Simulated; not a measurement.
# Geometry relaxation of Be3GeS4 (part 1 of 3)

Be3GeS4 (8 atoms in the cell), computed with DFT, PBEsol, plane waves, PAW, no spin polarisation.

The structure was built on a prototype by a generator; it need not be a known phase. Figures and captions count atoms from 1; the log counts them from 0 in places.

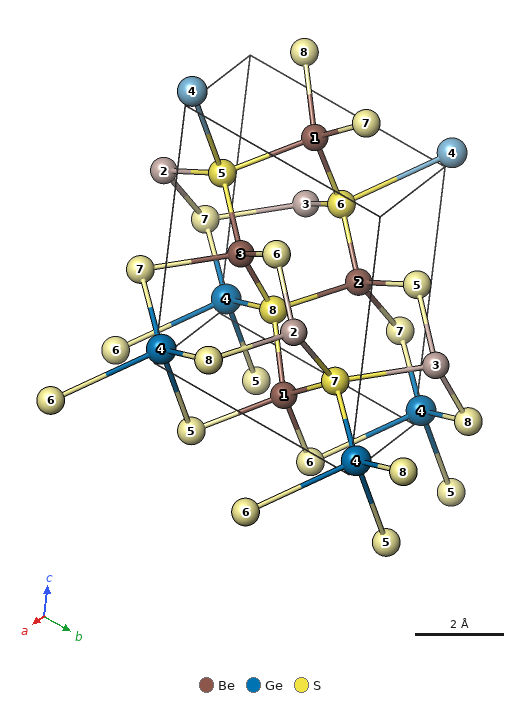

Fig. 1: The structure as given in the input (ball-and-stick view of the cell of the calculation, set on other vectors, seen slightly off an axis; neighbours outside the cell are drawn fainter; atoms are numbered from 1 in the order of the input). An atom can appear more than once, as a periodic image.

### Input file
```yaml
crystal:
  lattice:
    - [-2.6135316599, 2.5595401727, 4.8968758695]
    - [2.5562715488, -2.6723720189, 4.9258691208]
    - [2.5552977834, 2.6141381424, -4.9557432429]
  atoms:
    - { symbol: Be, position: [0.4950079665, 0.4949669219, -0.0033208563] }
    - { symbol: Be, position: [0.7577114988, 0.2507058265, 0.536797311] }
    - { symbol: Be, position: [0.2143571483, 0.7725526006, 0.5011245808] }
    - { symbol: Ge, position: [0.0408210421, 0.0435155747, 0.0090141146] }
    - { symbol: S, position: [0.5978579235, 0.148416883, 0.0628133661] }
    - { symbol: S, position: [0.1311935782, 0.5242980006, -0.0514330524] }
    - { symbol: S, position: [0.4252113709, 0.4435965703, 0.6194428504] }
    - { symbol: S, position: [0.8793094554, 0.8335300608, 0.4547755061] }
kpoints:
  mp_grid: { grid: [6, 6, 6] }
hamiltonian:
  xc: pbesol
scf:
  occupations: { method: fermi_dirac, width: 0.05 }
relax:
  f_tol: 0.01
  cell: {}
  max_steps: 120
output:
  write_density: true
  write_potential: true
  elf: true
  volumetric_format: npy
```

Run as:
```bash
dft run input.yaml --threads 4 --pin off --max-ram 4608MiB --backend cpu --events-out ev --progress --plain --runs-dir out
```

### What the program printed
```
Engine: dft, aarch64-unknown-linux-gnu
Pseudopotentials: kind: paw
Pseudopotential: Be, paw, valence charge 2, recommended cutoff 420 eV (normal), Be.paw
Pseudopotential: Ge, paw, valence charge 14, recommended cutoff 420 eV (normal), Ge.paw
Pseudopotential: S, paw, valence charge 6, recommended cutoff 420 eV (normal), S.paw
Functional definition: PBEsol
  exchange = pbesol_x
  correlation = pbesol_c
Crystal: 8 atoms, lattice volume = 129.846 Å³
Basis set: ecut = 420 eV, 2553 PW (Γ), exchange–correlation on 90×90×90 points (8 copies of the dense FFT grid, shifted against one another)
Bands: 30, of which v1, the nominal top of the filled ones, is band 22 counted from 1 (21 counted from 0)
Symmetry: 1 space group operations
Space group: P1 (ITA 1), of the structure as read, at distance tolerance 5.1e-5 Å
k-points: 112 of 216 (time reversal used)
Non-local potential: Be, projectors of the file, l = 0: 2, l = 1: 2, l = 2: 1
Non-local potential: Ge, projectors of the file, l = 0: 2, l = 1: 2, l = 2: 3, l = 3: 1
Non-local potential: S, projectors of the file, l = 0: 2, l = 1: 2, l = 2: 2
PAW form: soft (Blöchl's): semilocal exchange-correlation on the pseudo side does not see the compensation charge
PAW frozen core: Be, regenerated for the run's functional, and the local potential with it (the file was generated under x = pbe(κ = 0.804, μ = 0.2195149727645171), c = pbe(β = 0.06672455060314922))
PAW frozen core: Ge, regenerated for the run's functional, and the local potential with it (the file was generated under x = pbe(κ = 0.804, μ = 0.2195149727645171), c = pbe(β = 0.06672455060314922))
PAW frozen core: S, regenerated for the run's functional, and the local potential with it (the file was generated under x = pbe(κ = 0.804, μ = 0.2195149727645171), c = pbe(β = 0.06672455060314922))
PAW one-centre angular grid: Be, 110 points (default); XC on 64 Gauss nodes
PAW one-centre angular grid: Ge, 590 points (default); XC on 64 Gauss nodes
PAW one-centre angular grid: S, 110 points (default); XC on 64 Gauss nodes
Initial density: superposition of atomic densities (neutral atoms: chi_scale 0, normalization atom), corrected by the library's trained network
Initial wavefunctions: pseudopotential atomic-orbital guess
Functional: x = pbesol(κ = 0.804, μ = 0.12345679012345678), c = pbesol(β = 0.046)
SCF iter   1: F=—  HF=-8067.393616 eV  |F-HF|=—  |Δ(HF+E_count)|=         —  Δρ=4.03e-3  dr2=2.73e-2  ethr=1.77e-3  ⟨swp⟩=7.4  Hψ=17513  notcnv=0  defer=47
preconditioner: auto → Kerker (q_TF=auto, 2.278 Å⁻¹)  [metal: Δε(μ)=0.017 eV  Ē_g=9.960 eV  σ=0.050 eV  W_gap=0.08  n_scr=26 (ndim 8)  ℏωp=19.0 eV  f_vac=0.002  D(μ)=1.43/eV (n_scr^D=10)]
SCF iter   2: F=—  HF=-8067.388698 eV  |F-HF|=—  |Δ(HF+E_count)|=   4.92e-3  Δρ=2.32e-3  dr2=9.52e-3  ethr=6.21e-5  ⟨swp⟩=2.3  Hψ=5166  notcnv=0  defer=121
SCF iter   3: F=—  HF=-8067.387639 eV  |F-HF|=—  |Δ(HF+E_count)|=   1.06e-3  Δρ=6.84e-4  dr2=9.80e-4  ethr=2.16e-5  ⟨swp⟩=2.0  Hψ=4791  notcnv=0  defer=121
SCF iter   4: F=—  HF=-8067.387562 eV  |F-HF|=—  |Δ(HF+E_count)|=   7.70e-5  Δρ=3.08e-4  dr2=2.75e-4  ethr=2.23e-6  ⟨swp⟩=2.9  Hψ=5417  notcnv=0  defer=121
SCF iter   5: F=—  HF=-8067.387611 eV  |F-HF|=—  |Δ(HF+E_count)|=   4.85e-5  Δρ=1.47e-4  dr2=3.79e-5  ethr=6.25e-7  ⟨swp⟩=2.0  Hψ=5619  notcnv=0  defer=121
SCF iter   6: F=—  HF=-8067.387623 eV  |F-HF|=—  |Δ(HF+E_count)|=   1.17e-5  Δρ=6.23e-5  dr2=7.65e-6  ethr=8.61e-8  ⟨swp⟩=2.0  Hψ=5633  notcnv=0  defer=121
SCF iter   7: F=—  HF=-8067.387624 eV  |F-HF|=—  |Δ(HF+E_count)|=   1.69e-6  Δρ=1.66e-5  dr2=8.94e-7  ethr=1.74e-8  ⟨swp⟩=2.1  Hψ=5447  notcnv=0  defer=121
SCF iter   8: F=-8067.387624 eV  HF=-8067.387624 eV  |F-HF|=1.25e-8  |Δ(HF+E_count)|=   1.86e-7  Δρ=4.91e-6  dr2=7.57e-8  ethr=2.27e-10  ⟨swp⟩=6.1  Hψ=20095  notcnv=0
SCF 1 converged in 8 iterations: F = -8067.387624 eV  dr2 = 7.57e-8
  greatest PAW one-centre occupation: 0.998 electrons in one spin orbital (limit 2), on the Ge atom at site 3 (counted from 0), in its partial waves of l = 2
relax step   1: F+E_penalty+E_count = -8067.38762440 eV  Δ(F+E_penalty+E_count) = +0.000e0 eV  max|allowed force component| = 3.550e0 eV/Å  Δτ_max = 0.0000 Å  P = +6.971 GPa  Ω = 129.846 Å³  (8 SCF iters, dr2 threshold 1.00e-7 eV, accepted)
Crystal: 8 atoms, lattice volume = 129.694 Å³
Basis set: ecut = 420 eV, 2525 PW (Γ), exchange–correlation on 90×90×90 points (8 copies of the dense FFT grid, shifted against one another)
Initial density: handed on by an earlier stage of this run
Initial wavefunctions: those handed on with the density
iter 1 solved again at ethr=3.16e-4 eV; its pass at ethr=3.10e-3 eV (dr2=1.39e-1 eV) is discarded
SCF iter   1: F=—  HF=-8068.921574 eV  |F-HF|=—  |Δ(HF+E_count)|=         —  Δρ=1.17e-2  dr2=1.34e-1  ethr=3.16e-4  ⟨swp⟩=1.6  Hψ=19718  notcnv=0
preconditioner: auto → Kerker (q_TF=auto, 2.278 Å⁻¹)  [metal: Δε(μ)=0.044 eV  Ē_g=10.061 eV  σ=0.050 eV  W_gap=0.21  n_scr=26 (ndim 8)  ℏωp=19.0 eV  f_vac=0.000  D(μ)=0.88/eV (n_scr^D=0)]
SCF iter   2: F=—  HF=-8068.898587 eV  |F-HF|=—  |Δ(HF+E_count)|=   2.30e-2  Δρ=6.48e-3  dr2=4.70e-2  ethr=3.04e-4  ⟨swp⟩=2.0  Hψ=4197  notcnv=0
SCF iter   3: F=—  HF=-8068.888852 eV  |F-HF|=—  |Δ(HF+E_count)|=   9.74e-3  Δρ=9.55e-4  dr2=1.83e-3  ethr=1.07e-4  ⟨swp⟩=3.0  Hψ=6724  notcnv=0
SCF iter   4: F=—  HF=-8068.888446 eV  |F-HF|=—  |Δ(HF+E_count)|=   4.06e-4  Δρ=5.11e-4  dr2=4.67e-4  ethr=4.15e-6  ⟨swp⟩=2.0  Hψ=5793  notcnv=0
SCF iter   5: F=—  HF=-8068.888344 eV  |F-HF|=—  |Δ(HF+E_count)|=   1.02e-4  Δρ=1.71e-4  dr2=7.82e-5  ethr=1.06e-6  ⟨swp⟩=2.8  Hψ=5412  notcnv=0
SCF iter   6: F=—  HF=-8068.888351 eV  |F-HF|=—  |Δ(HF+E_count)|=   7.19e-6  Δρ=4.72e-5  dr2=6.44e-6  ethr=1.78e-7  ⟨swp⟩=2.4  Hψ=5318  notcnv=0
SCF iter   7: F=-8068.888352 eV  HF=-8068.888352 eV  |F-HF|=8.85e-8  |Δ(HF+E_count)|=   9.37e-7  Δρ=1.57e-5  dr2=6.31e-7  ethr=1.82e-9  ⟨swp⟩=7.0  Hψ=22053  notcnv=0
SCF 2 converged in 7 iterations: F = -8068.888352 eV  dr2 = 6.31e-7
[... from here on the iterations of each SCF are left out, up to the last one ...]
relax step   2: F+E_penalty+E_count = -8068.88835215 eV  Δ(F+E_penalty+E_count) = -1.501e0 eV  max|allowed force component| = 1.880e0 eV/Å  Δτ_max = 0.1948 Å  P = +4.133 GPa  Ω = 129.694 Å³  energy of the carried Pulay correction = +1.158e-5 eV  (7 SCF iters, dr2 threshold 8.00e-7 eV, accepted)
Crystal: 8 atoms, lattice volume = 131.526 Å³
Basis set: ecut = 420 eV, 2579 PW (Γ), exchange–correlation on 90×90×90 points (8 copies of the dense FFT grid, shifted against one another)
preconditioner: auto → Resta (q_TF=auto, 2.273 Å⁻¹)  ε∞=4.5  [insulator: Δε(μ)=0.125 eV  Ē_g=10.024 eV  σ=0.050 eV  W_gap=0.53  n_scr=26 (ndim 8)  ℏωp=18.9 eV  f_vac=0.000  D(μ)=0.14/eV (n_scr^D=0)  ε∞_Penn≈4.5]
SCF 3 converged in 7 iterations: F = -8069.531185 eV  dr2 = 9.44e-8
relax step   3: F+E_penalty+E_count = -8069.53118460 eV  Δ(F+E_penalty+E_count) = -6.428e-1 eV  max|allowed force component| = 5.414e-1 eV/Å  Δτ_max = 0.2000 Å  P = +1.237 GPa  Ω = 131.526 Å³  energy of the carried Pulay correction = -1.272e-4 eV  (7 SCF iters, dr2 threshold 8.00e-7 eV, accepted)
Crystal: 8 atoms, lattice volume = 132.352 Å³
Basis set: ecut = 420 eV, 2585 PW (Γ), exchange–correlation on 90×90×90 points (8 copies of the dense FFT grid, shifted against one another)
preconditioner: auto → Resta (q_TF=auto, 2.271 Å⁻¹)  ε∞=4.5  [insulator: Δε(μ)=0.248 eV  Ē_g=10.015 eV  σ=0.050 eV  W_gap=0.58  n_scr=26 (ndim 8)  ℏωp=18.8 eV  f_vac=0.000  D(μ)=0.15/eV (n_scr^D=0)  ε∞_Penn≈4.5]
SCF 4 converged in 6 iterations: F = -8069.624565 eV  dr2 = 4.05e-7
relax step   4: F+E_penalty+E_count = -8069.62456487 eV  Δ(F+E_penalty+E_count) = -9.338e-2 eV  max|allowed force component| = 1.205e-1 eV/Å  Δτ_max = 0.1155 Å  P = +0.365 GPa  Ω = 132.352 Å³  energy of the carried Pulay correction = -1.892e-4 eV  (6 SCF iters, dr2 threshold 8.00e-7 eV, accepted)
Crystal: 8 atoms, lattice volume = 132.948 Å³
Basis set: ecut = 420 eV, 2605 PW (Γ), exchange–correlation on 90×90×90 points (8 copies of the dense FFT grid, shifted against one another)
preconditioner: auto → Kerker (q_TF=auto, 2.269 Å⁻¹)  [metal: Δε(μ)=0.108 eV  Ē_g=9.979 eV  σ=0.050 eV  W_gap=0.49  n_scr=26 (ndim 8)  ℏωp=18.8 eV  f_vac=0.000  D(μ)=0.09/eV (n_scr^D=0)]
SCF 5 converged in 7 iterations: F = -8069.649979 eV  dr2 = 1.14e-7
relax step   5: F+E_penalty+E_count = -8069.64997867 eV  Δ(F+E_penalty+E_count) = -2.541e-2 eV  max|allowed force component| = 3.499e-1 eV/Å  Δτ_max = 0.1035 Å  P = -0.591 GPa  Ω = 132.948 Å³  energy of the carried Pulay correction = -2.337e-4 eV  (7 SCF iters, dr2 threshold 8.00e-7 eV, accepted)
Crystal: 8 atoms, lattice volume = 132.555 Å³
Basis set: ecut = 420 eV, 2597 PW (Γ), exchange–correlation on 90×90×90 points (8 copies of the dense FFT grid, shifted against one another)
preconditioner: auto → Resta (q_TF=auto, 2.270 Å⁻¹)  ε∞=4.5  [insulator: Δε(μ)=0.117 eV  Ē_g=9.988 eV  σ=0.050 eV  W_gap=0.52  n_scr=26 (ndim 8)  ℏωp=18.8 eV  f_vac=0.000  D(μ)=0.09/eV (n_scr^D=0)  ε∞_Penn≈4.5]
SCF 6 converged in 5 iterations: F = -8069.664658 eV  dr2 = 2.51e-7
  Residual-converged pass: ⟨swp⟩=1.0  Hψ=3808  notcnv=0  max |occ|·‖R‖ = 7.0e-9 eV (tolerance 1.0e-8 eV)  dr2=2.51e-7  dr2_onsite=3.55e-7  max |Δocc| = 8.8e-14
relax step   6: F+E_penalty+E_count = -8069.66465788 eV  Δ(F+E_penalty+E_count) = -1.468e-2 eV  max|allowed force component| = 3.071e-1 eV/Å  Δτ_max = 0.0260 Å  P = -0.542 GPa  Ω = 132.555 Å³  energy of the carried Pulay correction = -2.044e-4 eV  (5 SCF iters, dr2 threshold 8.00e-7 eV, accepted)
Crystal: 8 atoms, lattice volume = 130.415 Å³
Basis set: ecut = 420 eV, 2571 PW (Γ), exchange–correlation on 90×90×90 points (8 copies of the dense FFT grid, shifted against one another)
preconditioner: auto → Resta (q_TF=auto, 2.276 Å⁻¹)  ε∞=4.6  [insulator: Δε(μ)=0.509 eV  Ē_g=10.054 eV  σ=0.050 eV  W_gap=0.99  n_scr=24 (ndim 8)  ℏωp=19.0 eV  f_vac=0.000  D(μ)=0.00/eV (n_scr^D=0)  ε∞_Penn≈4.6]
SCF 7 converged in 7 iterations: F = -8069.726305 eV  dr2 = 1.67e-7
relax step   7: F+E_penalty+E_count = -8069.72630468 eV  Δ(F+E_penalty+E_count) = -6.165e-2 eV  max|allowed force component| = 1.015e-1 eV/Å  Δτ_max = 0.1267 Å  P = -0.106 GPa  Ω = 130.415 Å³  energy of the carried Pulay correction = -4.326e-5 eV  (7 SCF iters, dr2 threshold 8.00e-7 eV, accepted)
Crystal: 8 atoms, lattice volume = 129.793 Å³
Basis set: ecut = 420 eV, 2559 PW (Γ), exchange–correlation on 90×90×90 points (8 copies of the dense FFT grid, shifted against one another)
preconditioner: auto → Resta (q_TF=auto, 2.278 Å⁻¹)  ε∞=4.6  [insulator: Δε(μ)=0.514 eV  Ē_g=10.061 eV  σ=0.050 eV  W_gap=0.99  n_scr=24 (ndim 8)  ℏωp=19.0 eV  f_vac=0.000  D(μ)=0.00/eV (n_scr^D=0)  ε∞_Penn≈4.6]
SCF 8 converged in 5 iterations: F = -8069.726615 eV  dr2 = 4.35e-7
relax step   8: F+E_penalty+E_count = -8069.72661541 eV  Δ(F+E_penalty+E_count) = -3.107e-4 eV  max|allowed force component| = 1.115e-1 eV/Å  Δτ_max = 0.0506 Å  P = -0.068 GPa  Ω = 129.793 Å³  energy of the carried Pulay correction = +4.063e-6 eV  (5 SCF iters, dr2 threshold 6.44e-7 eV, accepted)
Crystal: 8 atoms, lattice volume = 129.990 Å³
Basis set: ecut = 420 eV, 2557 PW (Γ), exchange–correlation on 90×90×90 points (8 copies of the dense FFT grid, shifted against one another)
preconditioner: auto → Resta (q_TF=auto, 2.278 Å⁻¹)  ε∞=4.6  [insulator: Δε(μ)=0.376 eV  Ē_g=10.061 eV  σ=0.050 eV  W_gap=0.95  n_scr=24 (ndim 8)  ℏωp=19.0 eV  f_vac=0.000  D(μ)=0.01/eV (n_scr^D=0)  ε∞_Penn≈4.6]
SCF 9 converged in 5 iterations: F = -8069.729577 eV  dr2 = 2.89e-7
relax step   9: F+E_penalty+E_count = -8069.72957726 eV  Δ(F+E_penalty+E_count) = -2.962e-3 eV  max|allowed force component| = 7.507e-2 eV/Å  Δτ_max = 0.0266 Å  P = -0.009 GPa  Ω = 129.990 Å³  energy of the carried Pulay correction = -1.095e-5 eV  (5 SCF iters, dr2 threshold 7.77e-7 eV, accepted)
Crystal: 8 atoms, lattice volume = 130.070 Å³
Basis set: ecut = 420 eV, 2567 PW (Γ), exchange–correlation on 90×90×90 points (8 copies of the dense FFT grid, shifted against one another)
preconditioner: auto → Resta (q_TF=auto, 2.277 Å⁻¹)  ε∞=4.6  [insulator: Δε(μ)=0.430 eV  Ē_g=10.061 eV  σ=0.050 eV  W_gap=0.97  n_scr=24 (ndim 8)  ℏωp=19.0 eV  f_vac=0.000  D(μ)=0.01/eV (n_scr^D=0)  ε∞_Penn≈4.6]
SCF 10 converged in 4 iterations: F = -8069.730960 eV  dr2 = 3.10e-7
relax step  10: F+E_penalty+E_count = -8069.73095992 eV  Δ(F+E_penalty+E_count) = -1.383e-3 eV  max|allowed force component| = 4.718e-3 eV/Å  Δτ_max = 0.0093 Å  P = -0.025 GPa  Ω = 130.070 Å³  energy of the carried Pulay correction = -1.703e-5 eV  (4 SCF iters, dr2 threshold 3.52e-7 eV, accepted)
Crystal: 8 atoms, lattice volume = 130.046 Å³
Basis set: ecut = 420 eV, 2565 PW (Γ), exchange–correlation on 90×90×90 points (8 copies of the dense FFT grid, shifted against one another)
preconditioner: auto → Resta (q_TF=auto, 2.277 Å⁻¹)  ε∞=4.6  [insulator: Δε(μ)=0.424 eV  Ē_g=10.062 eV  σ=0.050 eV  W_gap=0.97  n_scr=24 (ndim 8)  ℏωp=19.0 eV  f_vac=0.000  D(μ)=0.01/eV (n_scr^D=0)  ε∞_Penn≈4.6]
SCF 11 converged in 5 iterations: F = -8069.731020 eV  dr2 = 4.15e-9
relax step  11: F+E_penalty+E_count = -8069.73101951 eV  Δ(F+E_penalty+E_count) = -5.959e-5 eV  max|allowed force component| = 1.857e-3 eV/Å  Δτ_max = 0.0021 Å  P = +0.006 GPa  Ω = 130.046 Å³  energy of the carried Pulay correction = -1.525e-5 eV  (5 SCF iters, dr2 threshold 1.43e-8 eV, accepted)
Basis set: ecut = 420 eV, 2565 PW (Γ), exchange–correlation on 90×80×90 points (8 copies of the dense FFT grid, shifted against one another)
Initial wavefunctions: pseudopotential atomic-orbital guess (no wavefunctions were taken with the density)
preconditioner: auto → Resta (q_TF=auto, 2.277 Å⁻¹)  ε∞=4.6  [insulator: Δε(μ)=0.424 eV  Ē_g=10.063 eV  σ=0.050 eV  W_gap=0.97  n_scr=24 (ndim 8)  ℏωp=19.0 eV  f_vac=0.000  D(μ)=0.01/eV (n_scr^D=0)  ε∞_Penn≈4.6]
SCF 12 converged in 7 iterations: F = -8069.731634 eV  dr2 = 7.20e-12
```

Cost: the PBEsol relaxation behind this (8 atoms in its input) took 2.4 min of wall time on 4 threads of Arm Neoverse V1, with a peak memory of 0.7 GiB. The host was shared with other jobs. The program was a development build.
